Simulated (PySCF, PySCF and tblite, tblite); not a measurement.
# C9H18: conformers and averaged spectra, part 2 of 3

PySCF and tblite. Atoms count from 0.

## 7. Shieldings, conformer 3: PBE0/pcSseg-1 in chloroform

What the job is given:

```
{"job": {"xc": "PBE0", "basis": "pcSseg-1", "solvent": "chloroform", "kind": "nmr", "pop": false}, "charge": 0, "multiplicity": 1}
C     -2.230355     0.864365     1.002156
C     -1.271226    -0.234858     0.541490
C     -2.092748    -1.440084     0.079970
C     -0.340076     0.269512    -0.579706
C      0.632933    -0.799418    -1.095728
C      1.684251    -1.172877    -0.054427
C      2.479132     0.058786     0.367534
C      1.545630     1.152868     0.875934
C      0.495929     1.492561    -0.178511
H     -2.775035     1.274552     0.153964
H     -1.703920     1.673162     1.500936
H     -2.953166     0.457251     1.706287
H     -0.672291    -0.543529     1.402336
H     -1.465880    -2.309920    -0.094558
H     -2.627974    -1.206952    -0.838491
H     -2.822903    -1.707009     0.841313
H     -0.986022     0.565678    -1.416605
H      0.093423    -1.689755    -1.418331
H      1.143287    -0.396483    -1.974965
H      2.360704    -1.922304    -0.472491
H      1.202958    -1.616071     0.818933
H      3.038491     0.436188    -0.492319
H      3.200595    -0.208317     1.143140
H      2.123819     2.048585     1.115685
H      1.057649     0.821621     1.794042
H      1.008055     1.860155    -1.072045
H     -0.145152     2.298716     0.177906
```

Output:

```text
coarse grid: 20936 points
cycle   1  E = -353.1980923745  dE =  8.820e-01  |g| = 5.074e-01  |ddm| = 4.408e+00
cycle   2  E = -353.1776240574  dE =  2.047e-02  |g| = 5.961e-01  |ddm| = 1.037e+00
cycle   3  E = -353.2704397031  dE = -9.282e-02  |g| = 5.098e-02  |ddm| = 5.939e-01
cycle   4  E = -353.2708913878  dE = -4.517e-04  |g| = 2.250e-02  |ddm| = 6.899e-02
cycle   5  E = -353.2710042814  dE = -1.129e-04  |g| = 5.688e-03  |ddm| = 2.302e-02
cycle   6  E = -353.2710120192  dE = -7.738e-06  |g| = 6.492e-04  |ddm| = 5.069e-03
final grid: 197568 points
cycle   7  E = -353.3302075176  dE = -1.166e-04  |g| = 1.128e-02  |ddm| = 5.817e-02
cycle   8  E = -353.3301938432  dE =  1.367e-05  |g| = 1.351e-02  |ddm| = 2.291e-02
cycle   9  E = -353.3302408354  dE = -4.699e-05  |g| = 8.962e-04  |ddm| = 1.281e-02
cycle  10  E = -353.3302409923  dE = -1.569e-07  |g| = 3.200e-04  |ddm| = 1.257e-03
cycle  11  E = -353.3302410156  dE = -2.330e-08  |g| = 7.530e-05  |ddm| = 2.996e-04
cycle  12  E = -353.3302410170  dE = -1.341e-09  |g| = 1.275e-05  |ddm| = 7.787e-05
cycle  13  E = -353.3302410170  dE = -3.718e-11  |g| = 3.092e-06  |ddm| = 1.302e-05
converged SCF energy = -353.3302410170

GIAO shielding tensors (ppm)
atom      isotropic    diamagn.    paramagn.     s11        s22        s33       span
  0 C      164.091     247.603     -83.512    149.095    156.610    186.567     37.472
  1 C      159.525     245.524     -85.999    149.288    162.338    166.950     17.662
  2 C      164.091     247.688     -83.597    149.096    156.609    186.569     37.473
  3 C      142.421     247.887    -105.467    123.276    145.593    158.394     35.118
  4 C      155.050     247.751     -92.701    146.021    157.032    162.098     16.077
  5 C      163.075     247.549     -84.475    156.167    162.627    170.430     14.263
  6 C      156.316     247.646     -91.330    152.186    157.082    159.680      7.494
  7 C      163.075     247.580     -84.505    156.161    162.614    170.450     14.289
  8 C      155.045     247.763     -92.718    146.030    157.019    162.084     16.054
  9 H       31.178      31.017       0.160     27.661     28.752     37.119      9.458
 10 H       30.256      31.283      -1.027     24.463     30.083     36.222     11.759
 11 H       30.779      30.062       0.717     26.191     28.295     37.851     11.660
 12 H       29.832      33.620      -3.789     26.630     29.330     33.536      6.905
 13 H       30.257      31.378      -1.122     24.461     30.089     36.220     11.759
 14 H       31.177      31.098       0.079     27.664     28.748     37.121      9.457
 15 H       30.779      30.157       0.623     26.194     28.291     37.853     11.659
 16 H       30.680      34.878      -4.198     27.496     29.010     35.535      8.039
 17 H       29.762      32.919      -3.157     24.699     29.686     34.899     10.200
 18 H       30.385      32.522      -2.137     26.577     28.187     36.391      9.814
 19 H       30.288      29.742       0.546     24.892     27.993     37.980     13.088
 20 H       30.210      31.884      -1.674     26.180     30.025     34.426      8.246
 21 H       30.456      30.297       0.159     26.560     28.192     36.616     10.055
 22 H       29.945      28.996       0.949     25.178     27.438     37.218     12.040
 23 H       30.287      29.602       0.685     24.891     27.992     37.979     13.088
 24 H       30.209      31.816      -1.607     26.179     30.023     34.426      8.247
 25 H       30.386      32.442      -2.056     26.576     28.190     36.392      9.816
 26 H       29.761      32.852      -3.091     24.698     29.688     34.897     10.199
```

It took 68 s on 1 thread of Arm Neoverse V1, shared host; peak memory 1.2 GiB.

This run: HOMO -7.97 eV, LUMO 1.50 eV; dipole 0.10 D.

## 8. Boltzmann average: properties at PBE0/pcSseg-1 in chloroform

What the job is given:

```
{"job": {"study": "conf", "smiles": "CC(C)C1CCCCC1", "search": {"seed": 9668, "n_embed": 90, "ff_keep": 18, "window": 3.0, "nmax": 7, "temps": [150, 200, 250, 298.15, 400], "t_ref": 298.15, "order": 0.0005}, "level": {"nmr": {"xc": "PBE0", "basis": "pcSseg-1", "solvent": "chloroform"}}, "kind": "conf"}, "charge": 0, "multiplicity": 1}
C     -2.441823    -1.060893    -0.893046
C     -1.720105     0.177278    -0.360851
C     -2.215246     0.493940     1.048983
C     -0.189559     0.016116    -0.457220
C      0.398836    -0.962213     0.560882
C      1.894272    -1.147983     0.316882
C      2.623270     0.187979     0.416777
C      2.032603     1.187397    -0.572341
C      0.535441     1.358899    -0.330576
H     -2.238975    -1.927383    -0.268407
H     -2.124624    -1.286584    -1.908794
H     -3.516959    -0.895409    -0.900497
H     -1.989446     1.021267    -1.008442
H     -2.065071    -0.354230     1.711917
H     -3.280060     0.716676     1.024313
H     -1.700621     1.357038     1.462528
H      0.023938    -0.376591    -1.459429
H      0.251860    -0.575295     1.570547
H     -0.102952    -1.928780     0.490334
H      2.050265    -1.571619    -0.678293
H      2.303607    -1.850649     1.046341
H      3.687960     0.048752     0.216581
H      2.522533     0.580464     1.431502
H      2.196032     0.826813    -1.590869
H      2.536991     2.151445    -0.474712
H      0.125791     2.070814    -1.051381
H      0.382147     1.769175     0.669432
```

Output:

```text
conformer  sym    E(xTB)   E(DFT)   G(298.15 K)  weight  dipole/D
    1     C1      0.000    0.000    0.000   0.6604    0.059
    2     Cs      0.338    0.324    0.475   0.2963    0.045
    3     Cs      1.633    1.112    1.614   0.0434    0.103

mean shielding (ppm) by class
class atoms           150 K      200 K      250 K   298.15 K      400 K
  0 C  0,2          166.045    165.911    165.815    165.746    165.645
  1 C  1            149.672    149.779     149.91    150.039    150.284
  2 C  3            138.934    138.939    138.964    138.997    139.068
  3 C  4,8          153.915    153.841    153.803    153.784    153.772
  4 C  5,7          156.071    156.166     156.27    156.369    156.551
  5 C  6            156.261    156.292    156.312    156.325     156.34
  6 H  9,10,11       30.788     30.785     30.783     30.781     30.778
  7 H  12            30.382     30.393     30.396     30.395      30.39
  8 H  16            30.808     30.828     30.838     30.845     30.851
  9 H  17,26         30.717     30.722     30.719     30.713     30.696
 10 H  18,25         30.057      30.04     30.031     30.027     30.026
 11 H  19,23         30.456     30.456     30.456     30.454     30.451
 12 H  20,24         29.872     29.877     29.883     29.887     29.896
 13 H  21            29.991     29.998     30.005     30.011     30.023
 14 H  22            30.559     30.554     30.546     30.539     30.524
```

It took 3.4 min on 1 thread of Arm Neoverse V1, shared host. This counts the runs that the step sums up.

The search (ETKDG and KDG, MMFF94s, GFN2-xTB) embedded 90 structures, kept 7 distinct ones after the force field and 4 after xTB; 3 were carried on (window 3.0 kcal/mol at the search's own energies). Energies: PBE0/pcSseg-1 in chloroform with D3(BJ).

The conformers at 298 K:

```csv
no.,group,mirror pair,ΔE xTB,ΔE DFT,ΔG,weight (%),μ (D),C0–C1–C3–C4 (°),"A, B, C (GHz)"
1,C1,yes,0.00,0.00,0.00,66.0,0.06,-73,"2.87, 1.02, 0.92"
2,Cs,no,0.34,0.32,0.47,29.6,0.04,-180,"2.90, 1.06, 0.83"
3,Cs,no,1.63,1.11,1.61,4.3,0.10,-179,"2.46, 1.24, 1.00"
```

Energies in kcal/mol. ΔG holds xTB vibrations and rotation, symmetry numbers and mirror pairs.

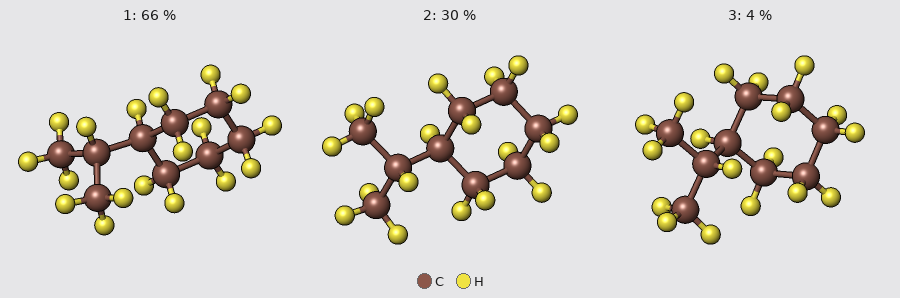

Conformers, most populated first.

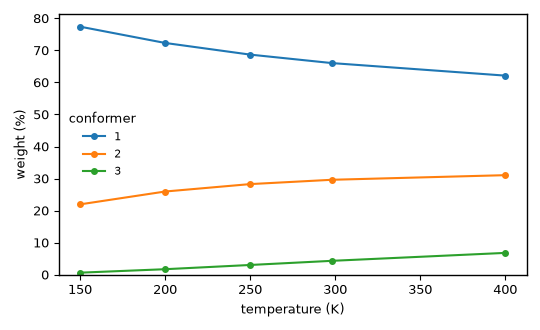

Weights against temperature.

How the weights hang on the way they are made:

```csv
scheme,1,2,3,mean μ (D)
DFT free energy,66,30,4,0.06
"DFT energy, symmetry counted",73,21,6,0.06
DFT energy alone,58,33,9,0.06
"xTB energy, symmetry counted",76,22,2,0.06
xTB free energy,68,30,2,0.06
lowest conformer only,100,0,0,0.06
equal weights,33,33,33,0.07
conformers found from three starts alone,0,100,0,0.04
```

Shifts against references run at the same level (¹³C TMS 187.6, ¹H TMS 31.70 ppm of shielding), by class of atoms, at 298 K:

```csv
atoms,environment,no. 1,no. 2,no. 3,average
C3,sp3 CH in a ring,48.5,49.3,45.2,48.6
C1,sp3 CH,38.0,38.0,28.1,37.6
"C4, C8",sp3 CH2 in a ring,33.2,35.3,32.5,33.8
C6,sp3 CH2 in a ring,31.5,30.8,31.3,31.3
"C5, C7",sp3 CH2 in a ring,31.7,31.2,24.5,31.2
"C0, C2",methyl carbon,20.9,23.6,23.5,21.8
"H20, H24",hydrogen on an sp3 CH2 in a ring,1.83,1.81,1.49,1.81
H21,hydrogen on an sp3 CH2 in a ring,1.72,1.69,1.24,1.69
"H18, H25",hydrogen on an sp3 CH2 in a ring,1.54,2.03,1.31,1.67
H12,hydrogen on an sp3 CH,1.40,1.00,1.87,1.30
"H19, H23",hydrogen on an sp3 CH2 in a ring,1.25,1.20,1.41,1.24
H22,hydrogen on an sp3 CH2 in a ring,1.14,1.11,1.75,1.16
"H17, H26",hydrogen on an sp3 CH2 in a ring,1.06,0.69,1.94,0.98
"H9, H10, H11 and 3 more",hydrogen on a methyl carbon,0.89,0.96,0.96,0.92
H16,hydrogen on an sp3 CH in a ring,1.00,0.51,1.02,0.85
```

Effective distances for nuclear Overhauser effects, ⟨r⁻⁶⟩^(−1/6) over all pairs of two classes (Å): H21···H22 1.77; H17···H18 1.98; H19···H20 1.98; H19···H21 2.47; H20···H22 2.47; H16···H18 2.48; H20···H21 2.51; H16···H19 2.52.

## 9. Shieldings, conformer 1: PBE0/STO-3G

What the job is given:

```
{"job": {"xc": "PBE0", "basis": "STO-3G", "kind": "nmr", "pop": false}, "charge": 0, "multiplicity": 1}
C     -2.441823    -1.060893    -0.893046
C     -1.720105     0.177278    -0.360851
C     -2.215246     0.493940     1.048983
C     -0.189559     0.016116    -0.457220
C      0.398836    -0.962213     0.560882
C      1.894272    -1.147983     0.316882
C      2.623270     0.187979     0.416777
C      2.032603     1.187397    -0.572341
C      0.535441     1.358899    -0.330576
H     -2.238975    -1.927383    -0.268407
H     -2.124624    -1.286584    -1.908794
H     -3.516959    -0.895409    -0.900497
H     -1.989446     1.021267    -1.008442
H     -2.065071    -0.354230     1.711917
H     -3.280060     0.716676     1.024313
H     -1.700621     1.357038     1.462528
H      0.023938    -0.376591    -1.459429
H      0.251860    -0.575295     1.570547
H     -0.102952    -1.928780     0.490334
H      2.050265    -1.571619    -0.678293
H      2.303607    -1.850649     1.046341
H      3.687960     0.048752     0.216581
H      2.522533     0.580464     1.431502
H      2.196032     0.826813    -1.590869
H      2.536991     2.151445    -0.474712
H      0.125791     2.070814    -1.051381
H      0.382147     1.769175     0.669432
```

Output:

```text
coarse grid: 20936 points
cycle   1  E = -349.2538116812  dE =  8.710e-01  |g| = 2.606e-01  |ddm| = 6.161e+00
cycle   2  E = -349.2651392505  dE = -1.133e-02  |g| = 1.832e-01  |ddm| = 6.132e-01
cycle   3  E = -349.2757264404  dE = -1.059e-02  |g| = 1.105e-02  |ddm| = 2.572e-01
cycle   4  E = -349.2757588930  dE = -3.245e-05  |g| = 4.598e-03  |ddm| = 1.942e-02
cycle   5  E = -349.2757651740  dE = -6.281e-06  |g| = 1.884e-04  |ddm| = 6.034e-03
final grid: 197568 points
cycle   6  E = -349.2457839879  dE = -1.397e-05  |g| = 5.163e-03  |ddm| = 1.823e-02
cycle   7  E = -349.2457876256  dE = -3.638e-06  |g| = 3.929e-03  |ddm| = 1.231e-02
cycle   8  E = -349.2457925064  dE = -4.881e-06  |g| = 8.689e-05  |ddm| = 5.310e-03
cycle   9  E = -349.2457925085  dE = -2.085e-09  |g| = 3.189e-05  |ddm| = 1.548e-04
cycle  10  E = -349.2457925088  dE = -3.005e-10  |g| = 2.942e-06  |ddm| = 4.353e-05
converged SCF energy = -349.2457925088

GIAO shielding tensors (ppm)
atom      isotropic    diamagn.    paramagn.     s11        s22        s33       span
  0 C      213.065     243.935     -30.869    198.751    208.457    231.988     33.237
  1 C      201.946     243.212     -41.266    194.243    197.947    213.648     19.405
  2 C      215.922     245.184     -29.262    207.678    209.779    230.309     22.631
  3 C      198.497     247.651     -49.154    191.605    194.261    209.625     18.019
  4 C      208.768     248.400     -39.632    201.550    208.598    216.156     14.605
  5 C      208.132     243.938     -35.806    201.227    208.362    214.807     13.581
  6 C      208.676     242.213     -33.537    202.973    209.316    213.741     10.768
  7 C      208.067     243.126     -35.059    201.244    208.521    214.436     13.192
  8 C      205.779     247.191     -41.413    194.965    205.734    216.637     21.672
  9 H       32.255      32.100       0.155     26.838     31.331     38.595     11.758
 10 H       32.276      31.381       0.894     26.267     30.001     40.560     14.293
 11 H       32.193      29.585       2.608     26.145     28.980     41.453     15.308
 12 H       31.982      33.085      -1.103     26.324     30.141     39.480     13.156
 13 H       32.532      32.876      -0.344     27.494     31.237     38.864     11.370
 14 H       32.339      30.389       1.950     26.397     28.865     41.755     15.358
 15 H       32.317      32.942      -0.625     25.660     31.928     39.362     13.702
 16 H       32.313      36.987      -4.674     26.056     32.707     38.175     12.119
 17 H       32.545      36.498      -3.953     26.791     32.235     38.610     11.819
 18 H       32.080      35.117      -3.038     24.469     32.003     39.767     15.298
 19 H       32.341      32.610      -0.269     27.637     29.186     40.199     12.563
 20 H       31.927      30.425       1.502     25.525     28.633     41.622     16.098
 21 H       31.954      28.447       3.507     25.738     28.220     41.905     16.167
 22 H       32.356      31.532       0.824     28.233     28.641     40.192     11.959
 23 H       32.275      32.021       0.254     27.729     28.908     40.189     12.460
 24 H       31.901      29.638       2.263     25.548     28.415     41.741     16.192
 25 H       32.080      33.567      -1.486     25.026     30.860     40.355     15.328
 26 H       32.296      35.519      -3.224     26.636     31.782     38.470     11.834
```

It took 9.7 s on 1 thread of Arm Neoverse V1, shared host; peak memory 0.6 GiB.

This run: HOMO -6.77 eV, LUMO 9.72 eV; dipole 0.03 D.

The input is unsound on purpose (minimal or split-valence basis without polarisation functions), so these values are not to be used.

## 10. Shieldings, conformer 2: PBE0/STO-3G

What the job is given:

```
{"job": {"xc": "PBE0", "basis": "STO-3G", "kind": "nmr", "pop": false}, "charge": 0, "multiplicity": 1}
C     -2.352327     1.368441    -0.319331
C     -1.703055     0.020165    -0.000202
C     -2.379523    -1.056438    -0.851419
C     -0.177636     0.053022    -0.227116
C      0.470551    -1.299198     0.090354
C      1.980723    -1.266688    -0.128612
C      2.629401    -0.189383     0.730946
C      2.007843     1.163184     0.407779
C      0.497482     1.132834     0.626002
H     -3.435256     1.284152    -0.257302
H     -2.093087     1.684879    -1.327606
H     -2.041594     2.140335     0.378532
H     -1.887220    -0.209520     1.055899
H     -2.122846    -0.926772    -1.900827
H     -3.460684    -0.982789    -0.754462
H     -2.088143    -2.056027    -0.542588
H      0.004661     0.283512    -1.283611
H      0.261625    -1.558860     1.131235
H      0.046580    -2.078492    -0.543044
H      2.188156    -1.060761    -1.181606
H      2.406086    -2.244236     0.110235
H      3.706517    -0.161579     0.551742
H      2.470919    -0.420763     1.786841
H      2.216972     1.415927    -0.634634
H      2.452080     1.940088     1.034386
H      0.093564     2.114940     0.379915
H      0.288317     0.936448     1.680656
```

Output:

```text
coarse grid: 20936 points
cycle   1  E = -349.2530512750  dE =  8.699e-01  |g| = 2.599e-01  |ddm| = 6.160e+00
cycle   2  E = -349.2645672294  dE = -1.152e-02  |g| = 1.806e-01  |ddm| = 6.097e-01
cycle   3  E = -349.2748760419  dE = -1.031e-02  |g| = 1.074e-02  |ddm| = 2.537e-01
cycle   4  E = -349.2749070561  dE = -3.101e-05  |g| = 4.373e-03  |ddm| = 1.878e-02
cycle   5  E = -349.2749127417  dE = -5.686e-06  |g| = 1.774e-04  |ddm| = 5.743e-03
final grid: 197568 points
cycle   6  E = -349.2455550691  dE = -1.488e-05  |g| = 5.227e-03  |ddm| = 1.852e-02
cycle   7  E = -349.2455589002  dE = -3.831e-06  |g| = 3.941e-03  |ddm| = 1.246e-02
cycle   8  E = -349.2455638240  dE = -4.924e-06  |g| = 7.737e-05  |ddm| = 5.341e-03
cycle   9  E = -349.2455638256  dE = -1.573e-09  |g| = 3.259e-05  |ddm| = 1.430e-04
cycle  10  E = -349.2455638259  dE = -3.166e-10  |g| = 2.555e-06  |ddm| = 4.435e-05
converged SCF energy = -349.2455638259

GIAO shielding tensors (ppm)
atom      isotropic    diamagn.    paramagn.     s11        s22        s33       span
  0 C      213.168     244.091     -30.923    200.648    207.929    230.926     30.279
  1 C      201.820     244.279     -42.459    192.493    199.351    213.617     21.125
  2 C      213.166     244.098     -30.932    200.647    207.938    230.914     30.267
  3 C      198.360     248.197     -49.837    192.559    192.797    209.726     17.167
  4 C      206.850     247.435     -40.585    197.493    206.463    216.594     19.101
  5 C      208.472     243.602     -35.130    201.684    208.895    214.837     13.153
  6 C      209.037     242.225     -33.188    204.090    209.209    213.812      9.722
  7 C      208.480     243.583     -35.102    201.675    208.895    214.871     13.196
  8 C      206.847     247.422     -40.575    197.463    206.456    216.623     19.160
  9 H       32.296      30.176       2.120     26.141     29.386     41.361     15.220
 10 H       32.400      31.919       0.481     27.796     29.895     39.509     11.714
 11 H       32.047      32.010       0.038     25.203     31.664     39.275     14.072
 12 H       32.208      34.127      -1.918     27.740     30.277     38.608     10.868
 13 H       32.400      31.922       0.478     27.797     29.894     39.509     11.711
 14 H       32.296      30.178       2.117     26.142     29.386     41.360     15.219
 15 H       32.047      32.013       0.034     25.202     31.666     39.273     14.070
 16 H       32.529      37.438      -4.909     27.343     32.395     37.848     10.505
 17 H       32.511      35.277      -2.766     27.216     31.140     39.177     11.960
 18 H       31.889      34.846      -2.958     23.780     32.391     39.495     15.715
 19 H       32.328      32.533      -0.205     27.721     29.178     40.084     12.364
 20 H       31.923      29.989       1.934     25.449     28.643     41.677     16.229
 21 H       31.973      28.374       3.599     25.823     28.201     41.895     16.072
 22 H       32.365      31.206       1.158     28.229     28.518     40.347     12.118
 23 H       32.327      32.525      -0.198     27.716     29.175     40.089     12.373
 24 H       31.924      29.984       1.939     25.450     28.643     41.678     16.228
 25 H       31.888      34.841      -2.953     23.780     32.390     39.494     15.715
 26 H       32.509      35.271      -2.762     27.210     31.141     39.178     11.968
```

It took 9.6 s on 1 thread of Arm Neoverse V1, shared host; peak memory 0.6 GiB.

Key values: HOMO -6.78 eV, LUMO 9.57 eV; dipole 0.02 D.

The input is unsound on purpose (minimal or split-valence basis without polarisation functions), so these values are not to be used.

(Part 2 of 3 ends here.)
